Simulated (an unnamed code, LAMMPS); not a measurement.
# A ladder of settings on free surface of ionic liquid triethylsulfonium formate with water at 380 K (81 atoms), part 4 of 4

Aim: see how far forces, energy and gap of free surface of ionic liquid triethylsulfonium formate with water at 380 K (81 atoms) move when the settings change, and what each change costs. A setting counts as converged where the r.m.s. difference of forces stays under 1 % of the r.m.s. force.

unnamed code; Kohn-Sham DFT, PBE+D3(BJ), PAW (set soft_2), plane waves.

The cell: 21 C, 3 S, 50 H and 7 O. The network of contacts between molecules at the start is that of the classical potential that made the cell. Only the Γ point is sampled, in a cell whose shortest periodic width is 9 Å.

So far. Step 10 (Functional revPBE+D3(BJ)): Forces differ from the reference by 65 meV/Å r.m.s., 6.3 % of their size; the gap by -0.032 eV. Step 11 (Functional PBEsol+D3(BJ)): Forces differ from the reference by 124 meV/Å r.m.s., 12 % of their size; the gap by +0.015 eV.

### 12. Cutoff 350 eV

A lower cutoff means fewer plane waves; the question is what that does to the forces. It goes from 420 to 350 eV.

This step: Kohn-Sham DFT, PBE+D3(BJ), PAW (set soft_2), plane waves (unnamed code).

Contents of input.yaml:

```yaml
crystal:
  lattice:
    - [8.66843, 0.0, 0.0]
    - [0.0, 8.66843, 0.0]
    - [0.0, 0.0, 21.47169]
  atoms:
    [... the 81 atom lines of step 3 ...]
kpoints:
  mp_grid: { grid: [1, 1, 1] }
hamiltonian:
  xc: pbe
  dispersion: d3bj
scf:
  occupations: { method: fermi_dirac, width: 0.025 }
output:
  forces: true
  populations: true
  dos:
    method: { smearing: { sigma: 0.08 } }
    de: 0.1
    projected: { site_lists: { C: [C], H: [H], O: [O], S: [S] } }
  eigenvalues: true
basis:
  ecutwfc: "350 eV"
```

Command:

```
dft run input.yaml --threads 4 --pin off --max-ram 8192MiB --backend cpu --events-out ev --progress --plain --runs-dir out
```

Numbers of over 12 decimals in the logs are rounded to 6 here.

The log of the run:

```text
Warning: basis.ecutwfc = 350 eV is below the records' recommended 420 eV, and the density's cutoff is lower with it unless basis.ecutrho_ratio is high enough to keep the records' density cutoff: compare with a run at a higher cutoff
[...]
Crystal: 81 atoms, lattice volume = 1613.419 Å³
Basis set: ecut = 350 eV, 23977 PW (Γ), exchange–correlation on 108×108×270 points (8 copies of the dense FFT grid, shifted against one another)
Bands: 178, of which v1, the nominal top of the filled ones, is band 97 counted from 1 (96 counted from 0)
Symmetry: 1 space group operations
[...]
k-points: 1
[...]
SCF iter   1: F=—  HF=-12743.964205 eV  |F-HF|=—  |Δ(HF+E_count)|=         —  Δρ=6.84e-3  dr2=1.80e0  ethr=1.77e-3  ⟨swp⟩=6.0  Hψ=860  notcnv=0  defer=32
[...]
SCF iter   9: F=—  HF=-12743.235657 eV  |F-HF|=—  |Δ(HF+E_count)|=   1.81e-7  Δρ=6.17e-6  dr2=4.62e-7  ethr=2.13e-9  ⟨swp⟩=3.0  Hψ=200  notcnv=0  defer=75
SCF iter  10: F=-12743.235657 eV  HF=-12743.235657 eV  |F-HF|=2.12e-8  |Δ(HF+E_count)|=   9.08e-8  Δρ=1.89e-6  dr2=3.53e-8  ethr=5.15e-11  ⟨swp⟩=18.0  Hψ=1302  notcnv=0
SCF 1 converged in 10 iterations: F = -12743.235657 eV  dr2 = 3.53e-8
[...]
SCF converged after 10 iterations
Free energy (F): -12743.235657 eV
[...]
Internal energy: -12743.235657 eV  (E = F + TS)
E sigma→0 (E₀):  -12743.235657 eV
Fermi energy:    -0.730187 eV
[...]
Σ components = -12743.235657   (vs F -12743.235657, Δ=0.00e0)
--- Forces (eV/Å), atoms counted from 1 ---
  atom   1  C      0.27987909    -0.40630345     0.57948701
  atom   2  C     -0.75127587     0.02992902     0.07434289
  atom   3  S     -0.52001188     1.40364394     1.27621531
  atom   4  C      1.01868293    -0.61557819     2.40879719
[...]
atom  81  H     -0.85884573     0.42055904    -1.34917682
  max |Σ_I F_I| component: 4.91e-5 eV/Å
--- Band table (eV) ---
[...]
--- Löwdin populations: 81 sites ---
  site symbol       q [e]
     0      C      4.4650
     1      C      4.3441
     2      S      5.1705
[...]
80      H      0.5970
  spilling = 0.015460 (of n_electrons = 194.000000)
```

It took 11 s on 4 threads of Arm Neoverse V1, shared host; peak memory 1.1 GiB; 39 s of CPU time.

The program notes that the cutoff lies under the one recommended for these potentials.

Forces differ from the reference by 24 meV/Å r.m.s., 2.4 % of their size, over a tolerance of 1 %; the energy by +21 meV/atom.

Runs without a result: support functions high (refused); support functions high (refused).

### 13. What each setting buys

Each row is set against the plane-wave reference (Kohn-Sham DFT, PBE+D3(BJ), PAW (set soft_2), plane waves; r.m.s. force component 1.02 eV/Å). Energies are set beside the reference only for runs with its functional, potentials and electron count. Times are for 4 threads of Arm Neoverse V1, shared host. The reference's time includes grids, which some other runs skip.

```tsv
run	Δ force, r.m.s. (meV/Å)	share of r.m.s. force (%)	Δ energy (meV/atom)	Δ gap (eV)	cycles	time	host memory (GiB)
reference	-	-	-	-	10	13 s	1.3
isolated slab (cell lengthened by the program)	3.02	0.296	0.132	-0.0851	10	34 s	2.8
spin polarised §	0.011	0.0011	0	1.0e-4	20	25 s	1.9
norm-conserving potentials (1240 eV)	11.2	1.09	-	-0.0011	12	67 s	4.6
functional HSE06+D3(BJ)	231	22.6	-	1.70	21	2.3 min	2.6
functional revPBE+D3(BJ)	64.9	6.34	-	-0.0321	10	13 s	1.3
functional PBEsol+D3(BJ)	124	12.2	-	0.0152	10	12 s	1.3
cutoff 350 eV	24.4	2.39	21.4	0.0021	10	11 s	1.1
```

§ No starting moments were typed, so this run doesn't test for magnetism.

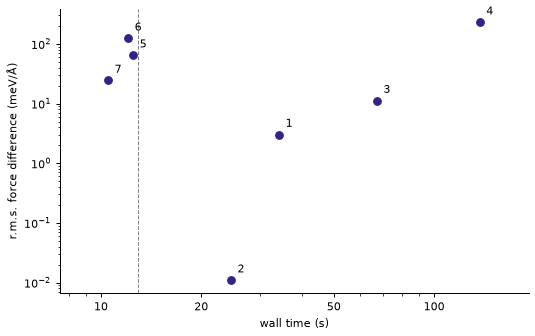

Force difference from the reference against wall time; the dashed line marks the reference's time. Points: 1 isolated slab (cell lengthened by the program); 2 spin polarised; 3 norm-conserving potentials (1240 eV); 4 functional HSE06+D3(BJ); 5 functional revPBE+D3(BJ); 6 functional PBEsol+D3(BJ); 7 cutoff 350 eV.

### 14. What the reference run shows

The comparisons rest on this run, so its electronic structure is set out here.

Neighbours are counted within 1.34 Å (H-C), 1.21 Å (H-O), 1.85 Å (C-C), 1.68 Å (C-O), 2.21 Å (C-S).

Length of the force by element and coordination:

```tsv
element	coordination	atoms	mean length of the force (eV/Å)	spread	least	most
C	all	21	2.04	1.03	0.719	4.21
C	3	3	1.22	0.180	1.02	1.45
C	4	18	2.18	1.05	0.719	4.21
H	all	50	1.30	0.780	0.294	3.67
O	all	7	1.13	0.401	0.460	1.62
O	1	6	1.19	0.404	0.460	1.62
O	2	1	0.780	0	0.780	0.780
S	all	3	2.51	0.477	1.97	3.13
```

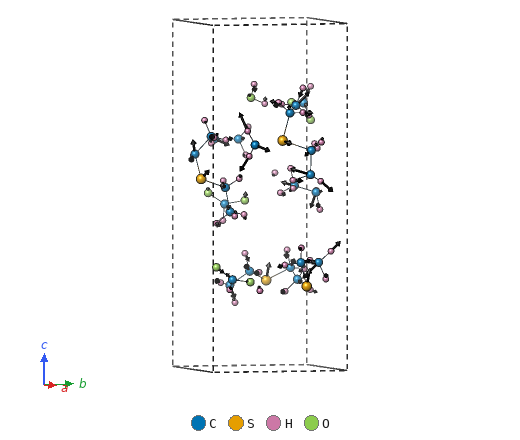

Forces as arrows; the longest in the cell is 4.21 eV/Å. Bonds to atoms that aren't drawn are left out. Some periodic images of atoms are drawn too.

Intrinsic-atomic-orbital charges by element and coordination:

```tsv
element	coordination	atoms	mean charge (e)	spread	least	most
C	all	21	-0.359	0.301	-0.569	0.374
C	3	3	0.362	0.0102	0.349	0.374
C	4	18	-0.479	0.0684	-0.569	-0.367
H	all	50	0.201	0.0601	-0.008	0.390
O	all	7	-0.672	0.0736	-0.846	-0.623
O	1	6	-0.643	0.0207	-0.676	-0.623
O	2	1	-0.846	0	-0.846	-0.846
S	all	3	0.734	0.041	0.684	0.784
```

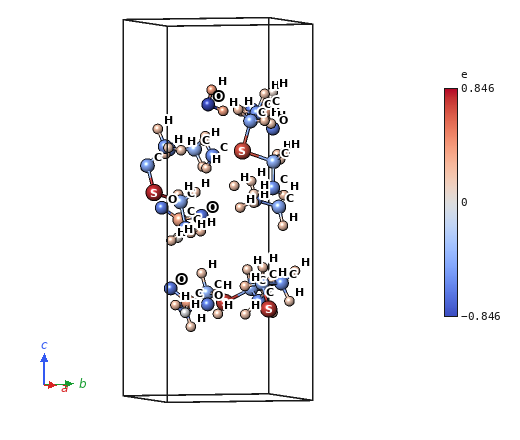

Atoms coloured by intrinsic-atomic-orbital charge. Bonds to atoms that aren't drawn are left out. Some periodic images of atoms are drawn too.

States in the cell by windows of 1 eV, zero at the Fermi level; the larger projections on atomic orbitals stand beside the total:

```tsv
from (eV)	to (eV)	total	C p	H s	O p	S p	C s
-18	-17	3.3	0.3	0.8	0.0	0.2	2.0
-17	-16	8.7	0.6	2.1	0.0	0.5	5.3
-16	-15	4.0	0.7	0.9	0.0	0.0	1.7
-15	-14	2.0	0.3	0.4	0.0	0.0	0.9
-14	-13	3.8	0.8	1.2	0.0	0.3	1.5
-13	-12	12.3	2.6	3.8	0.0	0.7	4.4
-12	-11	1.9	0.5	0.5	0.0	0.1	0.5
-11	-10	0.0	0.0	0.0	0.0	0.0	0.0
-10	-9	20.0	10.3	4.0	1.1	2.6	0.9
-9	-8	16.0	8.5	4.0	1.5	0.6	0.6
-8	-7	13.2	8.7	3.3	0.1	0.5	0.1
-7	-6	27.6	15.0	6.1	3.1	2.0	0.1
-6	-5	34.0	14.9	8.6	5.8	3.1	0.1
-5	-4	7.2	2.2	0.9	3.6	0.1	0.0
-4	-3	1.6	0.0	0.0	1.6	0.0	0.0
-3	-2	4.0	0.0	0.0	3.9	0.0	0.0
-2	-1	10.0	0.1	0.7	9.0	0.0	0.1
-1	0	4.4	0.0	0.5	3.8	0.0	0.0
0	1	4.7	1.4	0.4	0.0	1.7	0.5
1	2	7.4	2.0	0.6	0.0	2.6	1.0
2	3	9.2	1.0	2.7	0.1	0.2	0.9
3	4	23.8	4.5	6.2	1.0	0.7	1.3
4	5	31.5	4.9	6.7	1.4	0.4	1.8
```

The curve was stored every 0.10 eV, coarse against its broadening of 0.08 eV, so these counts are rough.

Between -22 and -18 eV lie 20 more states.

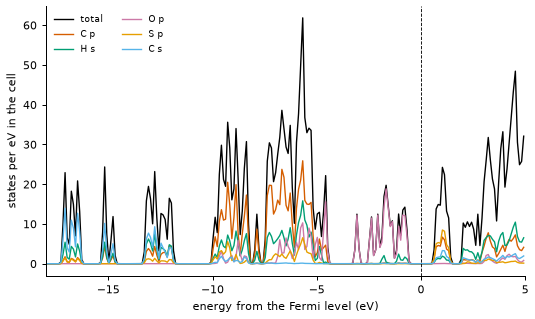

Total and projected density of states, with the broadening of the input.

The levels nearest the highest filled one (over half full), pooled over k-points and spins:

```tsv
level less the highest filled one (eV)	occupation
-0.960	2
-0.865	2
-0.678	2
-0.340	2
-0.137	2
0	2
1.46	0
1.59	0
1.73	0
1.80	0
1.88	0
2.03	0
```

Planar average of the electrostatic potential energy along the normal, with the Fermi level as zero, after a running mean with a triangular window 4 Å wide at its base:

```tsv
height (Å)	potential energy (eV)
0.0	3.42
0.9	3.43
1.6	3.38
2.5	2.86
3.4	1.24
4.3	-0.85
5.1	-1.40
6.0	-0.15
6.9	1.66
7.6	2.15
8.5	1.33
9.4	-0.15
10.3	-1.10
11.0	-1.20
11.9	-1.28
12.8	-1.62
13.7	-1.37
14.5	-0.73
15.4	0.06
16.3	1.21
17.0	2.28
17.9	3.14
18.8	3.34
19.7	3.38
20.4	3.40
21.3	3.41
```

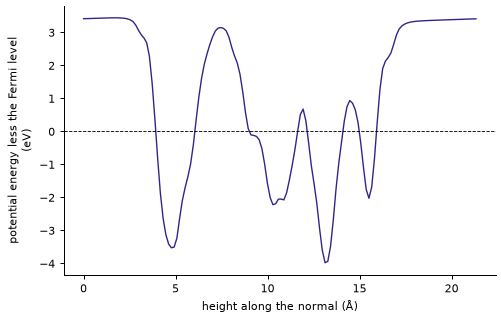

Planar average of the electrostatic potential energy; the dashed line is the Fermi level.

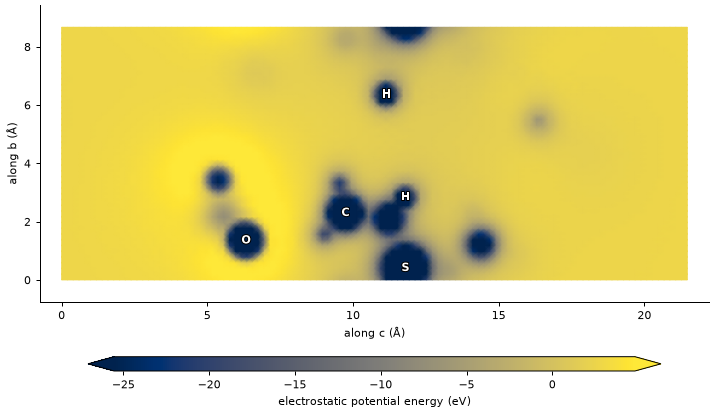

Electrostatic potential energy in the cb plane at fractional x = 0.543, with atoms of C and S and H and O within 0.2 Å of it. With pseudopotentials it is smooth inside the atoms' cores, unlike the true potential.

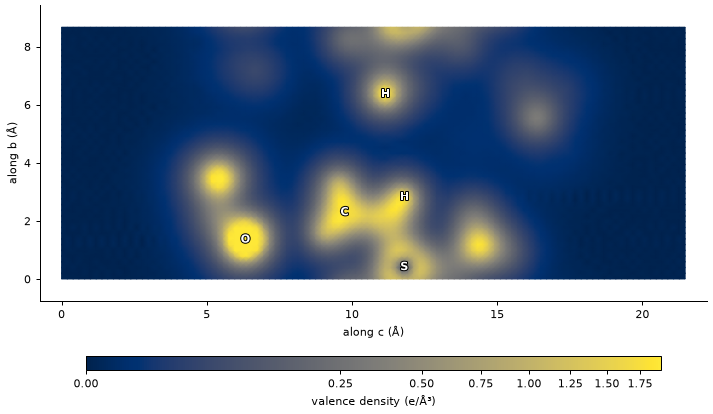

Valence density in the cb plane at fractional x = 0.543, with atoms of C and S and H and O within 0.2 Å of it. It is the smooth field of the valence electrons, not physical close to the nuclei. The colour scale is stretched toward low values.

Mean intrinsic-atomic-orbital charges: C -0.36, H +0.20, O -0.67, S +0.73 e.

### 15. Structure statistics

These statistics describe the geometry on which the runs were made.

Normalised to the volume that the atoms fill. Pair distribution functions g(r), in bins of 0.2 Å:

```tsv
r (Å)	total	H-H	H-C	H-O	H-S	C-C	C-O
0.90	0.30	0.00	0.00	2.81	0.00	0.00	0.00
1.10	5.70	0.00	17.75	0.00	0.00	0.00	0.00
1.30	0.53	0.00	0.00	0.00	0.00	0.00	11.85
1.50	0.57	0.00	0.00	0.00	0.00	8.44	0.00
1.70	1.43	3.39	0.00	0.45	0.00	0.00	0.00
1.90	0.85	1.18	0.23	0.38	0.00	0.00	0.00
2.10	1.46	0.65	3.26	1.56	0.00	0.00	0.00
2.30	0.80	0.89	0.87	0.24	1.75	0.00	0.00
2.50	1.09	1.37	0.28	0.40	9.18	0.32	0.00
2.70	1.15	0.92	0.98	0.74	1.63	2.02	0.00
2.90	0.89	0.99	0.79	1.43	1.85	0.27	0.00
3.10	0.85	0.74	0.74	1.52	1.62	1.10	0.32
3.30	0.55	0.66	0.36	0.75	0.84	0.40	0.87
3.50	0.63	0.52	0.77	0.98	0.51	0.00	1.31
3.70	0.75	0.60	0.88	0.76	1.58	0.62	0.93
3.90	0.88	1.01	0.79	1.13	0.21	0.41	1.67
4.10	0.96	1.00	0.94	0.94	0.55	1.77	0.56
4.30	0.92	1.06	0.82	0.93	0.50	0.69	1.75
4.50	1.00	0.97	0.94	1.44	0.46	1.35	1.25
4.70	1.06	1.11	1.10	0.84	0.56	1.06	1.45
4.90	1.12	0.95	1.46	1.06	0.26	0.98	0.92
5.10	0.87	0.87	0.92	0.92	0.48	0.82	0.98
5.30	0.91	0.91	1.00	0.95	0.44	0.90	1.01
5.50	0.83	0.79	0.81	1.01	0.71	0.84	1.06
5.70	0.91	0.98	0.75	0.99	0.76	1.25	0.69
5.90	0.82	0.86	0.84	0.70	0.53	0.85	1.01
6.10	0.86	0.91	0.81	0.89	0.75	0.86	1.02
6.30	0.88	0.78	0.92	0.70	1.73	0.90	0.88
```

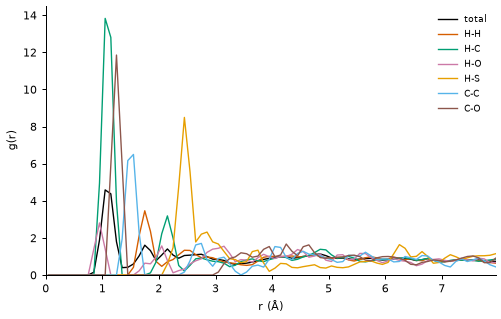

Pair distribution functions, lightly smoothed.

Bonds by pair of elements; cutoffs follow the first minimum of g(r), held within bounds set by covalent radii, and pairs that aren't listed don't count as bonded:

```tsv
pair A-B	cutoff (Å)	bonds	mean length (Å)	spread (Å)	shortest (Å)	B about A	A about B
H-C	1.34	48	1.10	0.042	1.01	0.96	2.29
H-O	1.21	2	1	0	1	0.04	0.286
C-C	1.85	9	1.51	0.023	1.48	0.857	0.857
C-O	1.68	6	1.27	0.017	1.25	0.286	0.857
C-S	2.21	9	1.83	0.053	1.73	0.429	3
```

How many atoms have how many bonded neighbours:

```tsv
element	mean	1	2	3	4
C	3.86	0	0	3	18
H	1	50	0	0	0
O	1.14	6	1	0	0
S	3	0	0	3	0
```

By these cutoffs 86 % of C atoms have 4, all H atoms have 1, 86 % of O atoms have 1 and all S atoms have 3 bonded neighbours.

The surroundings of C29, which bears the longest force, nearest first, numbered as they follow in the input and with coordinates relative to it.

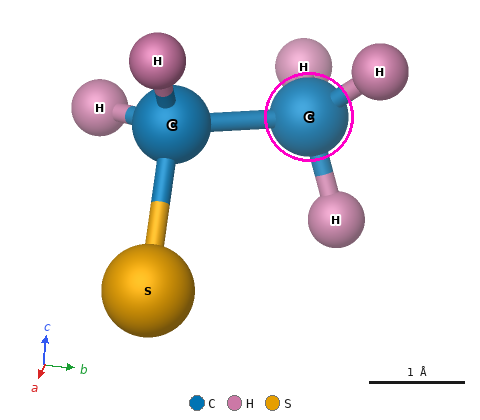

The atoms of the table, within 2.7 Å (arrows a, b, c point along x, y, z); some may hide others; the central atom is ringed.

```tsv
atom	x	y	z	distance (Å)	bonds	intrinsic-atomic-orbital charge (e)	Fx	Fy	Fz (eV/Å)
C29	0.00	0.00	0.00	0.00	4	-0.53	-2.10	-2.26	-2.86
H43	0.19	0.74	0.69	1.03	1	0.23	1.03	1.38	1.73
H44	0.24	0.40	-1.03	1.13	1	0.17	-0.98	0.31	0.79
H42	-1.11	-0.23	0.09	1.14	1	0.19	1.07	0.56	-0.47
C28	0.71	-1.36	0.03	1.54	4	-0.41	0.29	1.45	0.35
H41	1.26	-1.49	0.97	2.18	1	0.20	0.49	-0.28	-0.08
H40	0.09	-2.21	-0.14	2.21	1	0.24	-0.97	-0.87	-0.33
S25	1.91	-1.34	-1.38	2.71	3	0.74	1.05	0.23	2.94
```

The column of bonds counts only the pairs H-C within 1.34 Å, H-O within 1.21 Å, C-C within 1.85 Å, C-O within 1.68 Å, C-S within 2.21 Å; other neighbours, such as metal atoms beside each other in a compound, aren't counted, and periodic images can show an atom twice.

### 16. Results

* free energy per atom: -157.3453 eV/atom
* r.m.s. force component: 1.023 eV/Å
* gap (highest filled to lowest empty level): 1.459 eV
* wall time of the 8 DFT runs: 5.2 min

**Reading.** Tightening the reference moves its forces by 0.30 % with cutting off the images along the normal, within the tolerance. No finished run tests a higher cutoff or a denser k-mesh on its own, so convergence there is open. Of the other numerical variants, cutoff 350 eV (2.4 %) lies over 1 %. Among the changes of functional, dispersion, potentials or spin set against this reference that can be judged, functional HSE06+D3(BJ) moves the forces most, by 231 meV/Å r.m.s. (23 %). Left aside here: spin polarised (0.011 meV/Å). The gap changes by +1.70 eV with HSE06 (besides, the parameters of the dispersion term change with the functional).

In the run with isolated slab (cell lengthened by the program): the potential stands 3.94 eV above the highest filled level over the upper face and 4.22 eV under the lower one, a reading of the ionisation potential at this level; the difference is the slab's dipole. In the reference run: the highest filled and lowest empty levels differ by 1.46 eV (at Γ alone); a semilocal functional tends to put such gaps too low. By these cutoffs 86 % of C atoms have 4, all H atoms have 1, 86 % of O atoms have 1 and all S atoms have 3 bonded neighbours.

Caveats: In the spin-polarised runs the search for a state of lower energy was switched off. The force components of 1.0 eV/Å r.m.s. reflect the temperature of the frame as well as the gap between the generating potential and DFT, above all in bond lengths inside molecules.

[Logs are printed without paths, hosts, clocks, repeated set-up lines and the standing remarks that a program may print on its own settings, such as how far it seeks lower states.]

[Hosts, paths, dates, database ids (printed as entryN), source tags and the programs' standing remarks are cut or masked in the printed files.]
